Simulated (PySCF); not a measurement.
# C₃H₄F₂O: core binding energies at several levels of theory, part 3 of 4

PySCF 2.14.0. Atoms count from 0. Earlier steps stand in the parts before.

### Step 7. X-ray photoelectron lines: SCAN, X2C

Job settings and geometry (Å):

```
{"job": {"kind": "xps", "basis": "pcX-1"}, "charge": 0, "multiplicity": 1}
F     -1.686235    -1.096568     0.823093
C     -1.122808     0.108677     0.497950
C      0.370393    -0.049661     0.442544
O      1.089902     1.054017    -0.112174
C      1.070239    -0.114302    -0.834663
F      0.358865    -0.079558    -1.975472
H     -1.391144     0.851068     1.268744
H     -1.506361     0.450482    -0.475810
H      0.824235    -0.504901     1.333731
H      2.024204    -0.636468    -0.981484
```

Method: delta-SCF UKS SCAN, pcX-1 on the ionised atom, pcseg-1 elsewhere, spin-free X2C.

What it wrote:

```text
ground state, core basis on atom 0 (F), 114 functions
  cycle   1  E = -391.54454894  |g| = 7.63e-01
  cycle   2  E = -391.35169892  |g| = 1.32e+00
  cycle   3  E = -391.63146862  |g| = 1.38e-01
  cycle   4  E = -391.63451853  |g| = 7.23e-02
  cycle   5  E = -391.63538420  |g| = 1.68e-02
  cycle   6  E = -391.63543693  |g| = 5.41e-03
  cycle   7  E = -391.63544395  |g| = 1.57e-03
  cycle   8  E = -391.63544446  |g| = 3.73e-04
  E(ground) = -391.64040403 Eh
hole in F 1s of atom 0
  cycle   1  E = -365.29793667  |g| = 2.57e+00
  cycle   2  E = -364.26475777  |g| = 2.50e+00
  cycle   3  E = -365.60911599  |g| = 1.11e+00
  cycle   4  E = -366.07378627  |g| = 4.89e-01
  cycle   5  E = -366.14351050  |g| = 2.12e-01
  cycle   6  E = -366.16022352  |g| = 5.15e-02
  cycle   7  E = -366.16114009  |g| = 1.42e-02
  cycle   8  E = -366.16121363  |g| = 4.11e-03
  cycle   9  E = -366.16121839  |g| = 1.20e-03
  cycle  10  E = -366.16121958  |g| = 3.96e-04
  E(ion) = -366.17134675 Eh   <S^2> = 0.7564   hole on atom = 1.000   binding energy = 693.048 eV
ground state, core basis on atom 1 (C), 114 functions
  cycle   1  E = -391.63792591  |g| = 4.09e-02
  cycle   2  E = -391.63778735  |g| = 4.70e-02
  cycle   3  E = -391.63821292  |g| = 5.98e-03
  cycle   4  E = -391.63821256  |g| = 5.05e-03
  cycle   5  E = -391.63821866  |g| = 9.27e-04
  cycle   6  E = -391.63821855  |g| = 2.84e-04
  E(ground) = -391.64088311 Eh
hole in C 1s of atom 1
  cycle   1  E = -380.30556956  |g| = 1.50e+00
  cycle   2  E = -377.56435721  |g| = 2.60e+00
  cycle   3  E = -380.42291202  |g| = 1.02e+00
  cycle   4  E = -380.77375867  |g| = 4.38e-01
  cycle   5  E = -380.83546151  |g| = 1.60e-01
  cycle   6  E = -380.84290846  |g| = 7.23e-02
  cycle   7  E = -380.84460812  |g| = 2.19e-02
  cycle   8  E = -380.84478436  |g| = 5.75e-03
  cycle   9  E = -380.84480662  |g| = 3.01e-03
  cycle  10  E = -380.84481219  |g| = 1.91e-03
  cycle  11  E = -380.84481425  |g| = 6.93e-04
  cycle  12  E = -380.84481587  |g| = 4.14e-04
  E(ion) = -380.84823119 Eh   <S^2> = 0.7721   hole on atom = 1.000   binding energy = 293.683 eV
ground state, core basis on atom 2 (C), 114 functions
  cycle   1  E = -391.63940305  |g| = 4.81e-02
  cycle   2  E = -391.63905995  |g| = 6.16e-02
  cycle   3  E = -391.63987567  |g| = 8.94e-03
  cycle   4  E = -391.63988592  |g| = 5.40e-03
  cycle   5  E = -391.63988899  |g| = 1.48e-03
  cycle   6  E = -391.63989014  |g| = 3.37e-04
  E(ground) = -391.64298180 Eh
hole in C 1s of atom 2
  cycle   1  E = -380.31671814  |g| = 1.51e+00
  cycle   2  E = -379.21443304  |g| = 2.14e+00
  cycle   3  E = -380.75541488  |g| = 5.56e-01
  cycle   4  E = -380.83156613  |g| = 3.24e-01
  cycle   5  E = -380.86748879  |g| = 8.30e-02
  cycle   6  E = -380.86965648  |g| = 4.26e-02
  cycle   7  E = -380.87026545  |g| = 9.87e-03
  cycle   8  E = -380.87031098  |g| = 4.23e-03
  cycle   9  E = -380.87032734  |g| = 1.61e-03
  cycle  10  E = -380.87033036  |g| = 9.46e-04
  cycle  11  E = -380.87033120  |g| = 4.97e-04
  E(ion) = -380.87259718 Eh   <S^2> = 0.7749   hole on atom = 1.000   binding energy = 293.077 eV
ground state, core basis on atom 3 (O), 114 functions
  cycle   1  E = -391.64062028  |g| = 3.54e-02
  cycle   2  E = -391.64043001  |g| = 4.04e-02
  cycle   3  E = -391.64080718  |g| = 8.96e-03
  cycle   4  E = -391.64081948  |g| = 5.79e-03
  cycle   5  E = -391.64082524  |g| = 1.08e-03
  cycle   6  E = -391.64082436  |g| = 2.79e-04
  E(ground) = -391.64116302 Eh
hole in O 1s of atom 3
  cycle   1  E = -371.00019693  |g| = 2.22e+00
  cycle   2  E = -369.98784355  |g| = 2.49e+00
  cycle   3  E = -371.61240508  |g| = 7.56e-01
  cycle   4  E = -371.74020974  |g| = 4.63e-01
  cycle   5  E = -371.80465540  |g| = 1.09e-01
  cycle   6  E = -371.80856274  |g| = 2.36e-02
  cycle   7  E = -371.80879167  |g| = 7.93e-03
  cycle   8  E = -371.80880811  |g| = 4.60e-03
  cycle   9  E = -371.80881459  |g| = 1.00e-03
  cycle  10  E = -371.80881554  |g| = 3.51e-04
  E(ion) = -371.81114696 Eh   <S^2> = 0.7644   hole on atom = 1.000   binding energy = 539.602 eV
ground state, core basis on atom 4 (C), 114 functions
  cycle   1  E = -391.63831569  |g| = 3.84e-02
  cycle   2  E = -391.63786060  |g| = 5.95e-02
  cycle   3  E = -391.63855541  |g| = 1.11e-02
  cycle   4  E = -391.63857365  |g| = 5.01e-03
  cycle   5  E = -391.63858039  |g| = 1.20e-03
  cycle   6  E = -391.63858019  |g| = 2.23e-04
  E(ground) = -391.64089062 Eh
hole in C 1s of atom 4
  cycle   1  E = -380.24906447  |g| = 1.50e+00
  cycle   2  E = -376.16174592  |g| = 2.98e+00
  cycle   3  E = -380.37215927  |g| = 1.06e+00
  cycle   4  E = -380.71893316  |g| = 4.41e-01
  cycle   5  E = -380.77699367  |g| = 2.08e-01
  cycle   6  E = -380.78838677  |g| = 9.71e-02
  cycle   7  E = -380.79132258  |g| = 3.19e-02
  cycle   8  E = -380.79171767  |g| = 8.27e-03
  cycle   9  E = -380.79174181  |g| = 4.77e-03
  cycle  10  E = -380.79175421  |g| = 1.56e-03
  cycle  11  E = -380.79175607  |g| = 5.25e-04
  cycle  12  E = -380.79175600  |g| = 1.59e-04
  E(ion) = -380.79372680 Eh   <S^2> = 0.7734   hole on atom = 1.000   binding energy = 295.166 eV
ground state, core basis on atom 5 (F), 114 functions
  cycle   1  E = -391.63638486  |g| = 4.58e-02
  cycle   2  E = -391.63612554  |g| = 4.90e-02
  cycle   3  E = -391.63665526  |g| = 1.13e-02
  cycle   4  E = -391.63667557  |g| = 4.59e-03
  cycle   5  E = -391.63668004  |g| = 1.04e-03
  cycle   6  E = -391.63668183  |g| = 2.94e-04
  E(ground) = -391.64177768 Eh
hole in F 1s of atom 5
  cycle   1  E = -365.27236980  |g| = 2.57e+00
  cycle   2  E = -364.88445564  |g| = 2.29e+00
  cycle   3  E = -365.85962799  |g| = 8.42e-01
  cycle   4  E = -366.02396100  |g| = 5.52e-01
  cycle   5  E = -366.13653168  |g| = 9.27e-02
  cycle   6  E = -366.13910763  |g| = 5.02e-02
  cycle   7  E = -366.14027915  |g| = 4.54e-03
  cycle   8  E = -366.14028723  |g| = 1.98e-03
  cycle   9  E = -366.14028863  |g| = 9.11e-04
  cycle  10  E = -366.14028867  |g| = 2.77e-04
  E(ion) = -366.15135308 Eh   <S^2> = 0.7568   hole on atom = 1.000   binding energy = 693.630 eV
```

Wall time 25 s (1 thread of Arm Neoverse V1, shared host); peak memory 0.44 GiB.

The holes in one table. −ε is the ground-state orbital energy:

```
     hole  stands for                                   environment  ΔSCF (eV)  −ε (eV)   ⟨S²⟩
F1s on F0          F0                     fluorine on an sp3 carbon     693.05    666.2  0.756
C1s on C1          C1                           sp3 CH2 bonded to F     293.68    276.0  0.772
C1s on C2          C2                           epoxide ring carbon     293.08    275.8  0.775
O1s on O3          O3                                  ether oxygen     539.60    517.6  0.764
C1s on C4          C4  three-membered-ring carbon bearing a halogen     295.17    277.6  0.773
F1s on F5          F5                     fluorine on an sp3 carbon     693.63    666.9  0.757
```

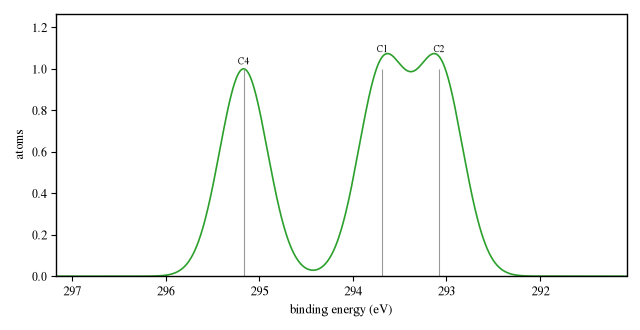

The C1s photoelectron lines, weighted by the number of atoms. Lines are broadened to a width of 0.60 eV (Gaussian).

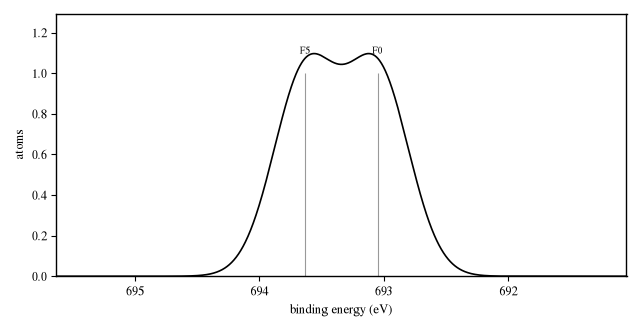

The F1s photoelectron lines, weighted by the number of atoms. Lines are broadened to a width of 0.60 eV (Gaussian).

### Step 8. X-ray photoelectron lines: SCAN, X2C

Settings changed since step 7:

```diff
@@ -1,2 +1,2 @@
-{"job": {"kind": "xps", "basis": "pcX-1"}, "charge": 0, "multiplicity": 1}
+{"job": {"kind": "xps", "basis": "def2-TZVP"}, "charge": 0, "multiplicity": 1}
 F     -1.686235    -1.096568     0.823093
```

Level: delta-SCF UKS SCAN, def2-TZVP on the ionised atom, pcseg-1 elsewhere, spin-free X2C.

What it wrote:

```text
ground state, core basis on atom 0 (F), 121 functions
  cycle   1  E = -391.60676000  |g| = 7.54e-01
  cycle   2  E = -391.40227433  |g| = 1.34e+00
  cycle   3  E = -391.69502069  |g| = 1.23e-01
  cycle   4  E = -391.69723434  |g| = 7.35e-02
  cycle   5  E = -391.69816761  |g| = 1.60e-02
  cycle   6  E = -391.69821254  |g| = 5.71e-03
  cycle   7  E = -391.69821926  |g| = 1.46e-03
  cycle   8  E = -391.69822162  |g| = 4.38e-04
  E(ground) = -391.70333574 Eh
hole in F 1s of atom 0
  cycle   1  E = -365.34511368  |g| = 2.45e+00
  cycle   2  E = -364.31406054  |g| = 2.29e+00
  cycle   3  E = -365.59839279  |g| = 1.16e+00
  cycle   4  E = -366.12629638  |g| = 4.54e-01
  cycle   5  E = -366.18140153  |g| = 2.21e-01
  cycle   6  E = -366.19928484  |g| = 5.33e-02
  cycle   7  E = -366.20025502  |g| = 1.40e-02
  cycle   8  E = -366.20032564  |g| = 4.14e-03
  cycle   9  E = -366.20033167  |g| = 1.19e-03
  cycle  10  E = -366.20033193  |g| = 4.43e-04
  E(ion) = -366.21115383 Eh   <S^2> = 0.7562   hole on atom = 1.000   binding energy = 693.678 eV
ground state, core basis on atom 1 (C), 121 functions
  cycle   1  E = -391.66147516  |g| = 7.44e-02
  cycle   2  E = -391.65984275  |g| = 1.25e-01
  cycle   3  E = -391.66229704  |g| = 7.14e-03
  cycle   4  E = -391.66230688  |g| = 2.30e-03
  cycle   5  E = -391.66230909  |g| = 9.90e-04
  cycle   6  E = -391.66230842  |g| = 3.22e-04
  E(ground) = -391.66547607 Eh
hole in C 1s of atom 1
  cycle   1  E = -380.32923214  |g| = 1.46e+00
  cycle   2  E = -377.57537675  |g| = 2.47e+00
  cycle   3  E = -380.37684240  |g| = 1.08e+00
  cycle   4  E = -380.77729742  |g| = 4.50e-01
  cycle   5  E = -380.84625666  |g| = 1.62e-01
  cycle   6  E = -380.85419225  |g| = 6.74e-02
  cycle   7  E = -380.85566535  |g| = 2.31e-02
  cycle   8  E = -380.85585843  |g| = 6.18e-03
  cycle   9  E = -380.85588048  |g| = 3.47e-03
  cycle  10  E = -380.85588727  |g| = 2.02e-03
  cycle  11  E = -380.85589027  |g| = 8.40e-04
  cycle  12  E = -380.85589054  |g| = 3.81e-04
  E(ion) = -380.85930992 Eh   <S^2> = 0.7710   hole on atom = 1.000   binding energy = 294.051 eV
ground state, core basis on atom 2 (C), 121 functions
  cycle   1  E = -391.66372509  |g| = 2.47e-02
  cycle   2  E = -391.66373590  |g| = 2.32e-02
  cycle   3  E = -391.66385201  |g| = 7.06e-03
  cycle   4  E = -391.66385937  |g| = 3.19e-03
  cycle   5  E = -391.66386081  |g| = 6.84e-04
  cycle   6  E = -391.66386083  |g| = 2.88e-04
  E(ground) = -391.66750370 Eh
hole in C 1s of atom 2
  cycle   1  E = -380.34066429  |g| = 1.48e+00
  cycle   2  E = -379.25320131  |g| = 2.03e+00
  cycle   3  E = -380.74408497  |g| = 6.00e-01
  cycle   4  E = -380.84381117  |g| = 3.18e-01
  cycle   5  E = -380.87881539  |g| = 8.32e-02
  cycle   6  E = -380.88097896  |g| = 4.45e-02
  cycle   7  E = -380.88164178  |g| = 1.05e-02
  cycle   8  E = -380.88169373  |g| = 4.02e-03
  cycle   9  E = -380.88170950  |g| = 1.76e-03
  cycle  10  E = -380.88171259  |g| = 8.26e-04
  cycle  11  E = -380.88171263  |g| = 4.88e-04
  E(ion) = -380.88394776 Eh   <S^2> = 0.7734   hole on atom = 1.000   binding energy = 293.436 eV
ground state, core basis on atom 3 (O), 121 functions
  cycle   1  E = -391.68600146  |g| = 4.22e-02
  cycle   2  E = -391.68516936  |g| = 7.88e-02
  cycle   3  E = -391.68625472  |g| = 9.33e-03
  cycle   4  E = -391.68627015  |g| = 3.38e-03
  cycle   5  E = -391.68627243  |g| = 7.42e-04
  cycle   6  E = -391.68627223  |g| = 2.28e-04
  E(ground) = -391.68747260 Eh
hole in O 1s of atom 3
  cycle   1  E = -371.03668980  |g| = 2.14e+00
  cycle   2  E = -370.05115276  |g| = 2.29e+00
  cycle   3  E = -371.59668014  |g| = 8.15e-01
  cycle   4  E = -371.77443428  |g| = 4.27e-01
  cycle   5  E = -371.82679976  |g| = 1.22e-01
  cycle   6  E = -371.83182876  |g| = 2.33e-02
  cycle   7  E = -371.83206557  |g| = 6.27e-03
  cycle   8  E = -371.83207579  |g| = 4.50e-03
  cycle   9  E = -371.83208223  |g| = 9.61e-04
  cycle  10  E = -371.83208210  |g| = 3.91e-04
  E(ion) = -371.83477441 Eh   <S^2> = 0.7642   hole on atom = 1.000   binding energy = 540.219 eV
ground state, core basis on atom 4 (C), 121 functions
  cycle   1  E = -391.66537141  |g| = 6.95e-02
  cycle   2  E = -391.66261163  |g| = 1.39e-01
  cycle   3  E = -391.66619552  |g| = 8.77e-03
  cycle   4  E = -391.66621126  |g| = 3.98e-03
  cycle   5  E = -391.66621262  |g| = 7.81e-04
  cycle   6  E = -391.66621187  |g| = 2.31e-04
  E(ground) = -391.66902669 Eh
hole in C 1s of atom 4
  cycle   1  E = -380.27904655  |g| = 1.47e+00
  cycle   2  E = -376.22337305  |g| = 2.85e+00
  cycle   3  E = -380.36856135  |g| = 1.07e+00
  cycle   4  E = -380.72592553  |g| = 4.60e-01
  cycle   5  E = -380.79292116  |g| = 2.13e-01
  cycle   6  E = -380.80482372  |g| = 1.03e-01
  cycle   7  E = -380.80804095  |g| = 3.67e-02
  cycle   8  E = -380.80856409  |g| = 8.92e-03
  cycle   9  E = -380.80858997  |g| = 4.89e-03
  cycle  10  E = -380.80860300  |g| = 1.63e-03
  cycle  11  E = -380.80860591  |g| = 5.86e-04
  cycle  12  E = -380.80860631  |g| = 1.56e-04
  E(ion) = -380.81067544 Eh   <S^2> = 0.7721   hole on atom = 1.000   binding energy = 295.471 eV
ground state, core basis on atom 5 (F), 121 functions
  cycle   1  E = -391.69710698  |g| = 6.09e-02
  cycle   2  E = -391.69622154  |g| = 9.27e-02
  cycle   3  E = -391.69748508  |g| = 1.42e-02
  cycle   4  E = -391.69751118  |g| = 6.96e-03
  cycle   5  E = -391.69751973  |g| = 1.10e-03
  cycle   6  E = -391.69752056  |g| = 3.56e-04
  E(ground) = -391.70218005 Eh
hole in F 1s of atom 5
  cycle   1  E = -365.32365508  |g| = 2.46e+00
  cycle   2  E = -364.96923863  |g| = 2.06e+00
  cycle   3  E = -365.87397681  |g| = 8.77e-01
  cycle   4  E = -366.08559225  |g| = 5.02e-01
  cycle   5  E = -366.17633915  |g| = 9.88e-02
  cycle   6  E = -366.17941219  |g| = 4.95e-02
  cycle   7  E = -366.18053470  |g| = 4.29e-03
  cycle   8  E = -366.18054054  |g| = 1.98e-03
  cycle   9  E = -366.18054264  |g| = 8.96e-04
  cycle  10  E = -366.18054248  |g| = 2.79e-04
  E(ion) = -366.19152881 Eh   <S^2> = 0.7566   hole on atom = 1.000   binding energy = 694.180 eV
```

It took 28 s on 1 thread of Arm Neoverse V1, shared host; peak memory 0.44 GiB.

Binding energies by hole, beside the orbital energy of the ground state; the difference holds orbital relaxation and, for a density functional, its self-interaction error:

```
     hole  stands for                                   environment  ΔSCF (eV)  −ε (eV)   ⟨S²⟩
F1s on F0          F0                     fluorine on an sp3 carbon     693.68    666.8  0.756
C1s on C1          C1                           sp3 CH2 bonded to F     294.05    276.0  0.771
C1s on C2          C2                           epoxide ring carbon     293.44    275.7  0.773
O1s on O3          O3                                  ether oxygen     540.22    517.9  0.764
C1s on C4          C4  three-membered-ring carbon bearing a halogen     295.47    277.5  0.772
F1s on F5          F5                     fluorine on an sp3 carbon     694.18    667.3  0.757
```

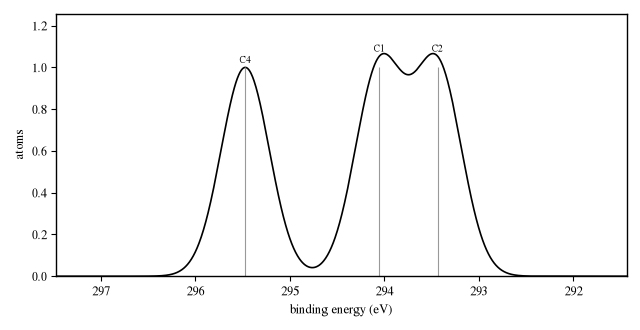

The C1s photoelectron lines, weighted by the number of atoms. Lines are broadened to a width of 0.60 eV (Gaussian).

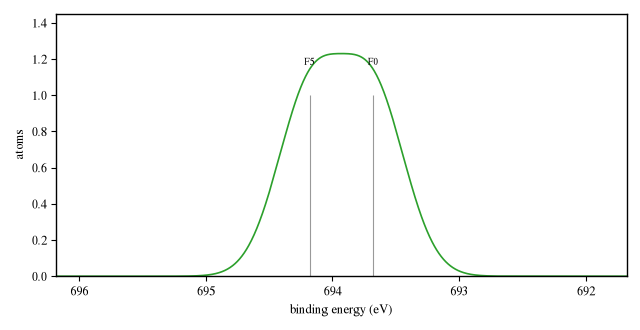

The F1s photoelectron lines, weighted by the number of atoms. Lines are broadened to a width of 0.60 eV (Gaussian).

(Part 3 of 4 ends here.)
